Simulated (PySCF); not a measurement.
Si4: geometry relaxation

- system: Si4 (silicon tetramer), SMILES [Si]1[Si][Si][Si]1
- method: HF/3-21G, RHF (PySCF 2.14.0)

The geometry comes from this level: GFN2-xTB symmetrised.

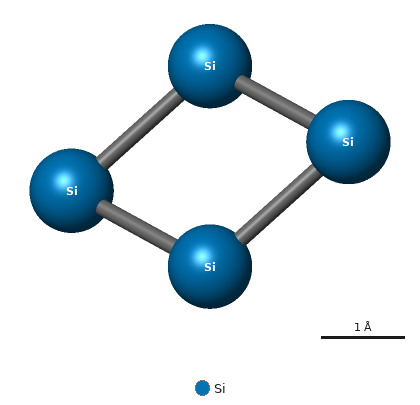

The starting structure (ball-and-stick view, seen at a tilt). Bond lengths as drawn: Si–Si 2.29 Å.

### Key numbers

| quantity | value |
| --- | --- |
| outcome | converged |
| total energy | −1149.511162 hartree |
| basis functions | 52 |
| HOMO | −8.26 eV |
| LUMO | −1.21 eV |
| zero-point energy | 0.003847 hartree |
| dipole moment | 0.00 D |
| wavenumbers, lowest and highest | 91 and 427 cm⁻¹ |
| hardware | 1 thread of Arm Neoverse V1, 24 GiB of memory available, shared host |
| wall time | 17 s |
| peak memory | 0.14 GiB |

### Notes

The record of the run, not the program, notes: symmetry number missed.

### Input (run.py)
```python
from pyscf import gto, scf, symm
from pyscf.hessian import thermo
from pyscf.geomopt.geometric_solver import kernel as optimise

mol = gto.M(
    atom='mol.xyz',
    max_memory=1860,
    basis='3-21g',
    verbose=3,
    charge=0,
    spin=0,
)

mf = scf.RHF(mol)
mf.conv_tol = 1e-10
converged, mol_eq = optimise(mf, maxsteps=80)
print('converged:', converged)
print(mol_eq.tostring())

mf.reset(mol_eq)
mol = mol_eq
mf.kernel()
e_tot = mf.e_tot
print('E = %.10f Eh' % e_tot)
hess = mf.Hessian().kernel()
modes = thermo.harmonic_analysis(mol, hess)
thermo.dump_normal_mode(mol, modes)
symm.geom.TOLERANCE = 1e-3  # for the symmetry number
th = thermo.thermo(mf, modes['freq_au'], 298.15, 101325)
thermo.dump_thermo(mol, th)
```

### File mol.xyz
```
4

Si     1.029339    -0.485627     1.525196
Si    -0.917275     0.451987     0.762979
Si    -1.029353     0.485634    -1.525184
Si     0.917273    -0.451986    -0.762983
```

Run as:
```bash
OMP_NUM_THREADS=1 python run.py
```

### The program's output
```
#|     Arguments passed to driver run_optimizer():      |#
customengine              <pyscf.geomopt.geometric_solver.PySCFEngine object>
maxiter                   80
----------------------------------------------------------
Custom engine selected.
Bonds will be generated from interatomic distances less than 1.20 times sum of covalent radii
12 internal coordinates being used (instead of 12 Cartesians)
Internal coordinate system (atoms numbered from 1):
Distance 1-2
Distance 1-4
Distance 2-3
Distance 2-4
Distance 3-4
Angle 2-1-4
Angle 1-2-4
Angle 3-2-4
Angle 2-3-4
Angle 1-4-3
Angle 2-4-3
Out-of-Plane 2-1-3-4
Out-of-Plane 4-1-2-3
Dihedral 4-1-2-3
Dihedral 2-1-4-3
Dihedral 1-2-3-4
Dihedral 1-2-4-3
Dihedral 3-2-4-1
Dihedral 2-3-4-1
Translation-X 1-4
Translation-Y 1-4
Translation-Z 1-4
Rotation-A 1-4
Rotation-B 1-4
Rotation-C 1-4
<class 'geometric.internal.Distance'> : 5
<class 'geometric.internal.Angle'> : 6
<class 'geometric.internal.OutOfPlane'> : 2
<class 'geometric.internal.Dihedral'> : 6
<class 'geometric.internal.TranslationX'> : 1
<class 'geometric.internal.TranslationY'> : 1
<class 'geometric.internal.TranslationZ'> : 1
<class 'geometric.internal.RotationA'> : 1
<class 'geometric.internal.RotationB'> : 1
<class 'geometric.internal.RotationC'> : 1
> ===== Optimization Info: ====
> Job type: Energy minimization
> Maximum number of optimization cycles: 80
> Initial / maximum trust radius (Angstrom): 0.100 / 0.300
> Convergence Criteria:
> Will converge when all 5 criteria are reached:
>  |Delta-E| < 1.00e-06
>  RMS-Grad  < 3.00e-04
>  Max-Grad  < 4.50e-04
>  RMS-Disp  < 1.20e-03
>  Max-Disp  < 1.80e-03
> === End Optimization Info ===

Geometry optimization cycle 1
Cartesian coordinates (Angstrom)
 Atom        New coordinates             dX        dY        dZ
  Si   1.029339  -0.485627   1.525196    0.000000  0.000000  0.000000
  Si  -0.917275   0.451987   0.762979    0.000000  0.000000 -0.000000
  Si  -1.029353   0.485634  -1.525184    0.000000  0.000000  0.000000
  Si   0.917273  -0.451986  -0.762983    0.000000  0.000000  0.000000

WARN: Mole.unit (angstrom) is changed to Bohr

converged SCF energy = -1149.49810190275
--------------- RHF_Scanner gradients ---------------
         x                y                z
0 Si    -0.0257117837     0.0121304503    -0.0380968989
1 Si     0.0162607721    -0.0080124985    -0.0135264374
2 Si     0.0257122165    -0.0121306473     0.0380983569
3 Si    -0.0162612049     0.0080126954     0.0135249795
----------------------------------------------
cycle 1: E = -1149.4981019  dE = -1149.5  norm(grad) = 0.074448
Step    0 : Gradient = 3.722e-02/4.754e-02 (rms/max) Energy = -1149.4981019027
Hessian Eigenvalues: 3.10770e-02 5.00000e-02 5.00000e-02 ... 1.58261e-01 1.59347e-01 1.69853e-01

Geometry optimization cycle 2
Cartesian coordinates (Angstrom)
 Atom        New coordinates             dX        dY        dZ
  Si   1.083425  -0.511104   1.609791    0.054086 -0.025477  0.084595
  Si  -0.920403   0.453512   0.763746   -0.003128  0.001525  0.000767
  Si  -1.087933   0.513334  -1.605099   -0.058580  0.027700 -0.079915
  Si   0.924894  -0.455733  -0.768431    0.007621 -0.003747 -0.005448
converged SCF energy = -1149.50969408566
--------------- RHF_Scanner gradients ---------------
         x                y                z
0 Si    -0.0061536398     0.0029017291    -0.0092799987
1 Si     0.0078738347    -0.0038853957    -0.0071636016
2 Si     0.0061807336    -0.0029112254     0.0096827636
3 Si    -0.0079009285     0.0038948919     0.0067608367
----------------------------------------------
cycle 2: E = -1149.50969409  dE = -0.0115922  norm(grad) = 0.0229031
Step    1 : Displace = 7.320e-02/1.036e-01 (rms/max) Trust = 1.000e-01 (=) Grad = 1.145e-02/1.185e-02 (rms/max) E (change) = -1149.5096940857 (-1.159e-02) Quality = 1.210
Hessian Eigenvalues: 3.10770e-02 5.00000e-02 5.00000e-02 ... 1.55174e-01 1.58299e-01 1.68662e-01

Geometry optimization cycle 3
Cartesian coordinates (Angstrom)
 Atom        New coordinates             dX        dY        dZ
  Si   1.099495  -0.518683   1.633898    0.016070 -0.007579  0.024107
  Si  -0.932259   0.459363   0.774667   -0.011856  0.005852  0.010920
  Si  -1.103949   0.520880  -1.629872   -0.016016  0.007547 -0.024773
  Si   0.936697  -0.461553  -0.778685    0.011802 -0.005820 -0.010254
converged SCF energy = -1149.51098739497
--------------- RHF_Scanner gradients ---------------
         x                y                z
0 Si    -0.0012151933     0.0005730488    -0.0018294636
1 Si     0.0033335257    -0.0016445709    -0.0029909620
2 Si     0.0011821451    -0.0005555973     0.0019857064
3 Si    -0.0033004775     0.0016271194     0.0028347192
----------------------------------------------
cycle 3: E = -1149.51098739  dE = -0.00129331  norm(grad) = 0.00742566
Step    2 : Displace = 2.448e-02/3.045e-02 (rms/max) Trust = 1.414e-01 (+) Grad = 3.713e-03/4.771e-03 (rms/max) E (change) = -1149.5109873950 (-1.293e-03) Quality = 1.262
Hessian Eigenvalues: 3.10770e-02 5.00000e-02 5.00000e-02 ... 1.55172e-01 1.58307e-01 1.69266e-01

Geometry optimization cycle 4
Cartesian coordinates (Angstrom)
 Atom        New coordinates             dX        dY        dZ
  Si   1.103877  -0.520755   1.639878    0.004382 -0.002072  0.005980
  Si  -0.940793   0.463575   0.782493   -0.008534  0.004212  0.007826
  Si  -1.107624   0.522601  -1.636808   -0.003675  0.001720 -0.006936
  Si   0.944524  -0.465413  -0.785554    0.007827 -0.003860 -0.006870
converged SCF energy = -1149.51114825451
--------------- RHF_Scanner gradients ---------------
         x                y                z
0 Si     0.0001286261    -0.0000601814     0.0002460283
1 Si     0.0009075536    -0.0004472714    -0.0007631191
2 Si    -0.0001955190     0.0000929976    -0.0002064381
3 Si    -0.0008406607     0.0004144552     0.0007235289
----------------------------------------------
cycle 4: E = -1149.51114825  dE = -0.00016086  norm(grad) = 0.00178276
Step    3 : Displace = 9.987e-03/1.232e-02 (rms/max) Trust = 2.000e-01 (+) Grad = 8.914e-04/1.267e-03 (rms/max) E (change) = -1149.5111482545 (-1.609e-04) Quality = 1.159
Hessian Eigenvalues: 3.10770e-02 5.00000e-02 5.00000e-02 ... 1.58296e-01 1.59126e-01 1.69823e-01

Geometry optimization cycle 5
Cartesian coordinates (Angstrom)
 Atom        New coordinates             dX        dY        dZ
  Si   1.103717  -0.520684   1.639160   -0.000160  0.000071 -0.000718
  Si  -0.943828   0.465072   0.785202   -0.003035  0.001497  0.002709
  Si  -1.106959   0.522280  -1.636573    0.000665 -0.000321  0.000235
  Si   0.947054  -0.466661  -0.787781    0.002530 -0.001248 -0.002227
converged SCF energy = -1149.51116006249
--------------- RHF_Scanner gradients ---------------
         x                y                z
0 Si     0.0001296053    -0.0000604566     0.0002681033
1 Si     0.0002144545    -0.0001053165    -0.0001390990
2 Si    -0.0001979483     0.0000937754    -0.0002506833
3 Si    -0.0001461115     0.0000719976     0.0001216790
----------------------------------------------
cycle 5: E = -1149.51116006  dE = -1.1808e-05  norm(grad) = 0.000566498
Step    4 : Displace = 2.866e-03/4.335e-03 (rms/max) Trust = 2.828e-01 (+) Grad = 2.832e-04/3.329e-04 (rms/max) E (change) = -1149.5111600625 (-1.181e-05) Quality = 1.231
Hessian Eigenvalues: 3.10770e-02 4.83517e-02 5.00000e-02 ... 1.55233e-01 1.58323e-01 1.68678e-01

Geometry optimization cycle 6
Cartesian coordinates (Angstrom)
 Atom        New coordinates             dX        dY        dZ
  Si   1.103251  -0.520467   1.638101   -0.000466  0.000216 -0.001059
  Si  -0.944874   0.465588   0.786059   -0.001047  0.000516  0.000857
  Si  -1.106158   0.521899  -1.635759    0.000801 -0.000381  0.000814
  Si   0.947765  -0.467011  -0.788393    0.000711 -0.000350 -0.000612
converged SCF energy = -1149.51116151254
--------------- RHF_Scanner gradients ---------------
         x                y                z
0 Si     0.0000071500    -0.0000027244     0.0000821930
1 Si     0.0000256797    -0.0000123470     0.0000124892
2 Si    -0.0000656859     0.0000313233    -0.0000605181
3 Si     0.0000328562    -0.0000162519    -0.0000341641
----------------------------------------------
cycle 6: E = -1149.51116151  dE = -1.45005e-06  norm(grad) = 0.000138749
Step    5 : Displace = 1.218e-03/1.448e-03 (rms/max) Trust = 3.000e-01 (+) Grad = 6.937e-05/9.465e-05 (rms/max) E (change) = -1149.5111615125 (-1.450e-06) Quality = 1.131
Hessian Eigenvalues: 3.10770e-02 5.00000e-02 5.00000e-02 ... 1.55512e-01 1.58475e-01 1.70815e-01

Geometry optimization cycle 7
Cartesian coordinates (Angstrom)
 Atom        New coordinates             dX        dY        dZ
  Si   1.103176  -0.520433   1.637784   -0.000076  0.000034 -0.000317
  Si  -0.945009   0.465654   0.786114   -0.000135  0.000066  0.000055
  Si  -1.105917   0.521784  -1.635540    0.000241 -0.000115  0.000219
  Si   0.947735  -0.466996  -0.788350   -0.000030  0.000015  0.000043
converged SCF energy = -1149.51116158837
--------------- RHF_Scanner gradients ---------------
         x                y                z
0 Si    -0.0000275884     0.0000135744     0.0000207593
1 Si     0.0000195471    -0.0000094697     0.0000016309
2 Si    -0.0000226273     0.0000110547     0.0000083477
3 Si     0.0000306686    -0.0000151593    -0.0000307380
----------------------------------------------
cycle 7: E = -1149.51116159  dE = -7.58278e-08  norm(grad) = 6.83362e-05
```

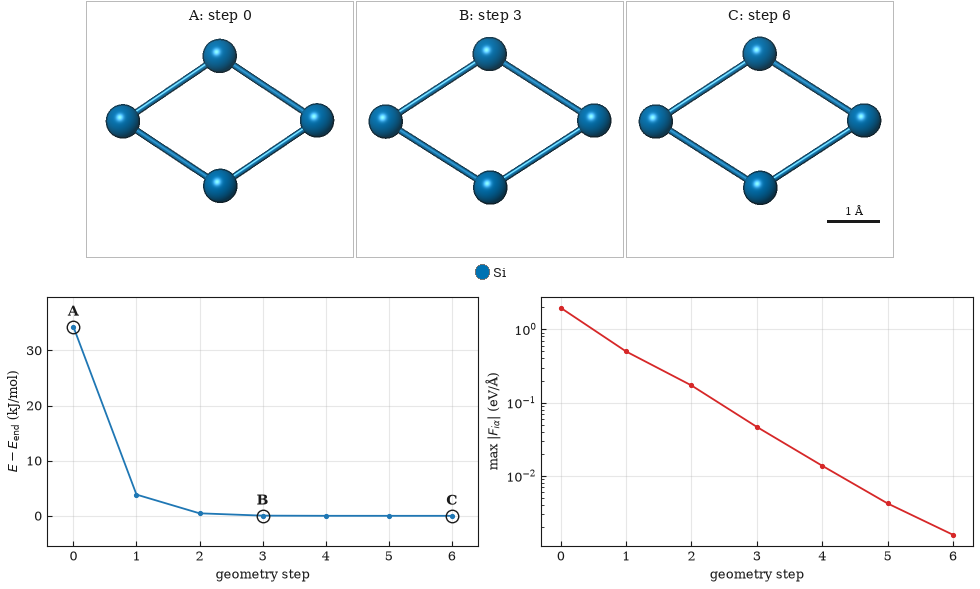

Frames of the relaxation (ball-and-stick view, seen at a tilt) above the curves, on which the letters mark them (steps are counted from 0).

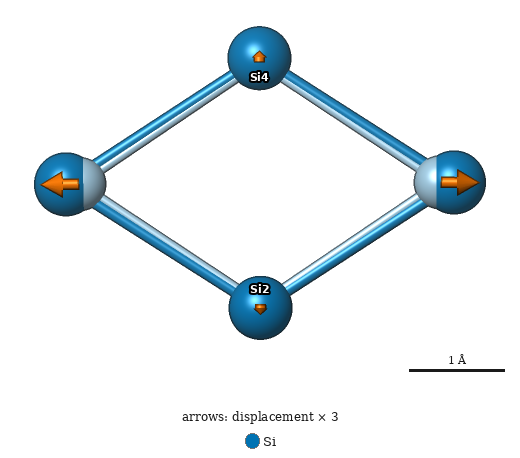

Start (faint) and end (solid) with the displacements as orange arrows, magnified 3 times (ball-and-stick view, seen at a tilt). The two geometries are laid on each other by the best rigid fit. Over 6 geometry steps the energy falls by 34.3 kJ/mol. Largest force component: 2 eV/Å at the start, 0.0016 eV/Å at the end. The largest moves after the best rigid fit, 0.14 Å, are those of Si1 and Si3. Distances before and after: Si1–Si2 2.291 → 2.428 Å. Among the angles that change: Si1–Si2–Si3 112.3° → 114.5°, Si2–Si3–Si4 67.7° → 65.6°. (Atoms are counted from 1 in the order of the input.)

```
Step    6 : Displace = 2.526e-04/3.452e-04 (rms/max) Trust = 3.000e-01 (=) Grad = 3.417e-05/4.599e-05 (rms/max) E (change) = -1149.5111615884 (-7.583e-08) Quality = 1.223
Hessian Eigenvalues: 3.10770e-02 5.00000e-02 5.00000e-02 ... 1.55512e-01 1.58475e-01 1.70815e-01
Converged! =D

converged: True
Si          1.10317562       -0.52043321        1.63778362
Si         -0.94500948        0.46565377        0.78611444
Si         -1.10591704        0.52178379       -1.63554006
Si          0.94773491       -0.46699635       -0.78835000
converged SCF energy = -1149.51116158835
E = -1149.5111615883 Eh
Mode                                 0                   1                   2
Irrep
Freq [cm^-1]                       90.5982            124.5926            319.5658
Reduced mass [au]                  28.0850             28.0850             28.0850
Force const [Dyne/A]                0.1358              0.2569              1.6898
Char temp [K]                     130.3507            179.2610            459.7841
Normal mode                   x     y     z       x     y     z       x     y     z
       0  Si                -0.07  0.03  0.06    0.04  0.08 -0.00    0.05 -0.02  0.08
       1  Si                 0.07 -0.03 -0.06   -0.04 -0.09  0.00    0.07 -0.03 -0.06
       2  Si                -0.07  0.03  0.06    0.04  0.08 -0.00   -0.05  0.02 -0.08
       3  Si                 0.07 -0.03 -0.06   -0.04 -0.08  0.00   -0.07  0.03  0.06
Mode                                 3                   4                   5
Irrep
Freq [cm^-1]                      338.9181            387.7682            427.0215
Reduced mass [au]                  28.0850             28.0850             28.0850
Force const [Dyne/A]                1.9007              2.4881              3.0173
Char temp [K]                     487.6276            557.9120            614.3888
Normal mode                   x     y     z       x     y     z       x     y     z
       0  Si                 0.05 -0.03 -0.04   -0.05  0.02 -0.07   -0.05  0.02 -0.08
       1  Si                -0.06  0.03 -0.09    0.07 -0.03 -0.06    0.05 -0.02  0.08
       2  Si                -0.05  0.03  0.04    0.05 -0.02  0.07   -0.05  0.02 -0.08
       3  Si                 0.06 -0.03  0.09   -0.07  0.03  0.06    0.05 -0.02  0.07
temperature 298.1500 [K]
pressure 101325.00 [Pa]
Rotational constants [GHz] 5.19229 2.15751 1.52418
Symmetry number 2
Zero-point energy (ZPE) 0.00385 [Eh]   10099.259 [J/mol]
                           tot       elec      trans        rot        vib
Entropy [J/mol/K]       322.600      0.000    167.631    108.603     46.366
Cv [J/mol/K]             66.892      0.000     12.472     12.472     41.948
Cp [J/mol/K]             75.206      0.000     20.786     12.472     41.948
Internal energy [J/mol]                      3718.434   3718.434  17494.767
Internal energy [Eh]   -1149.50167  -1149.51116
Enthalpy [J/mol]                             6197.391   3718.434  17494.767
Enthalpy [Eh]          -1149.50072
Gibbs free energy [J/mol]                  -43781.875 -28661.416   3670.812
Gibbs free energy [Eh] -1149.53736
```

### Trajectory as extended XYZ (Å, eV, eV/Å), 7 frames, from step=0 to step=6
```
4
Properties=species:S:1:pos:R:3:forces:R:3 step=0 energy=-31279.43684
Si    1.0293   -0.4856    1.5252    1.3222  -0.6238   1.9590
Si   -0.9173    0.4520    0.7630   -0.8362   0.4120   0.6956
Si   -1.0294    0.4856   -1.5252   -1.3222   0.6238  -1.9591
Si    0.9173   -0.4520   -0.7630    0.8362  -0.4120  -0.6955
4
Properties=species:S:1:pos:R:3:forces:R:3 step=1 energy=-31279.75228
Si    1.0834   -0.5111    1.6098    0.3164  -0.1492   0.4772
Si   -0.9204    0.4535    0.7637   -0.4049   0.1998   0.3684
Si   -1.0879    0.5133   -1.6051   -0.3178   0.1497  -0.4979
Si    0.9249   -0.4557   -0.7684    0.4063  -0.2003  -0.3477
4
Properties=species:S:1:pos:R:3:forces:R:3 step=2 energy=-31279.78747
Si    1.0995   -0.5187    1.6339    0.0625  -0.0295   0.0941
Si   -0.9323    0.4594    0.7747   -0.1714   0.0846   0.1538
Si   -1.1039    0.5209   -1.6299   -0.0608   0.0286  -0.1021
Si    0.9367   -0.4616   -0.7787    0.1697  -0.0837  -0.1458
4
Properties=species:S:1:pos:R:3:forces:R:3 step=3 energy=-31279.79185
Si    1.1039   -0.5208    1.6399   -0.0066   0.0031  -0.0127
Si   -0.9408    0.4636    0.7825   -0.0467   0.0230   0.0392
Si   -1.1076    0.5226   -1.6368    0.0101  -0.0048   0.0106
Si    0.9445   -0.4654   -0.7856    0.0432  -0.0213  -0.0372
4
Properties=species:S:1:pos:R:3:forces:R:3 step=4 energy=-31279.79217
Si    1.1037   -0.5207    1.6392   -0.0067   0.0031  -0.0138
Si   -0.9438    0.4651    0.7852   -0.0110   0.0054   0.0072
Si   -1.1070    0.5223   -1.6366    0.0102  -0.0048   0.0129
Si    0.9471   -0.4667   -0.7878    0.0075  -0.0037  -0.0063
4
Properties=species:S:1:pos:R:3:forces:R:3 step=5 energy=-31279.79221
Si    1.1033   -0.5205    1.6381   -0.0004   0.0001  -0.0042
Si   -0.9449    0.4656    0.7861   -0.0013   0.0006  -0.0006
Si   -1.1062    0.5219   -1.6358    0.0034  -0.0016   0.0031
Si    0.9478   -0.4670   -0.7884   -0.0017   0.0008   0.0018
4
Properties=species:S:1:pos:R:3:forces:R:3 step=6 energy=-31279.79221
Si    1.1032   -0.5204    1.6378    0.0014  -0.0007  -0.0011
Si   -0.9450    0.4657    0.7861   -0.0010   0.0005  -0.0001
Si   -1.1059    0.5218   -1.6355    0.0012  -0.0006  -0.0004
Si    0.9477   -0.4670   -0.7883   -0.0016   0.0008   0.0016
```

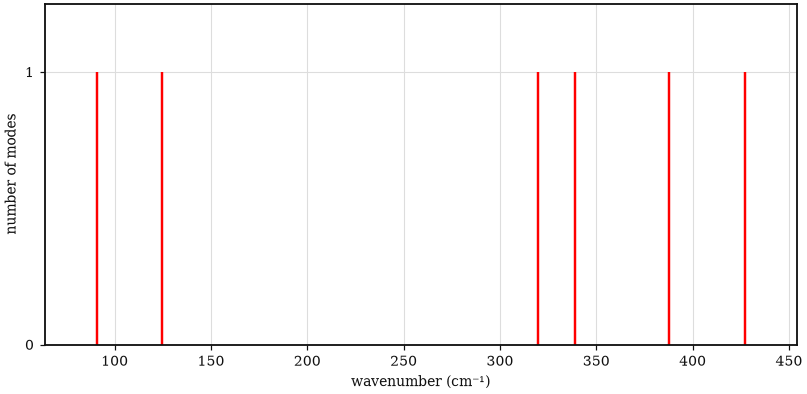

Harmonic vibrational wavenumbers from the force constants; neighbouring modes closer than 3 cm⁻¹ are counted in one stick. 6 modes from 91 to 427 cm⁻¹, none imaginary.

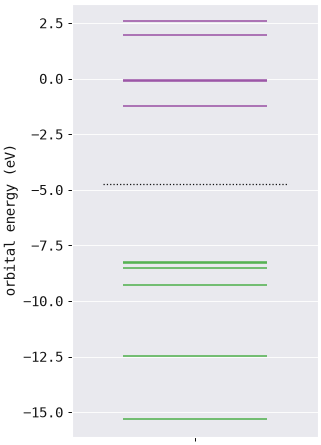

Orbital energies near the frontier; the dotted line parts filled from empty levels, and levels within 0.02 eV of each other stand side by side. Highest filled −8.26 eV, lowest empty −1.21 eV, 7.05 eV apart.
